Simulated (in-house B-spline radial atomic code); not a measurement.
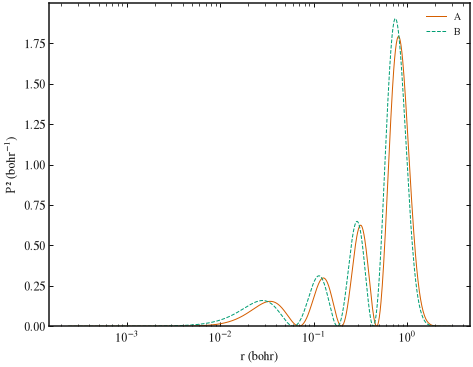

System: the polonium ion Po¹⁹⁺, configuration [Kr] 4d10 4f14 5s2 5p3 (open shells shared over both j by 2j + 1). All numbers are computed, not measured: Dirac-Coulomb LDA (Slater, PW92), spherical fractional occupations, Fermi nucleus, basis-set limit (an in-house B-spline radial code).

```
Z = 84
electrons = 65.0
configuration = [Kr] 4d10 4f14 5s2 5p3
hamiltonian = dirac
method = lda,pw
spin_polarised = False
nucleus = fermi
rms_radius = 5.5628
mass_number = 209
atomic_mass = 208.982430361
speed_of_light = 137.035999084
```

The plot shows the radial probability densities P² (large components) of 5p1/2 and 5p3/2.

> Which curve belongs to which orbital?

A is 5p3/2; B is 5p1/2. 5p1/2: outer maximum at 0.750 bohr, ⟨r⟩ = 0.780 bohr, 3 nodes, eigenvalue −508.4 eV; 5p3/2: outer maximum at 0.809 bohr, ⟨r⟩ = 0.836 bohr, 3 nodes, eigenvalue −472.3 eV.

The run behind this needed 2.2 s of wall time on one thread (processor not recorded).
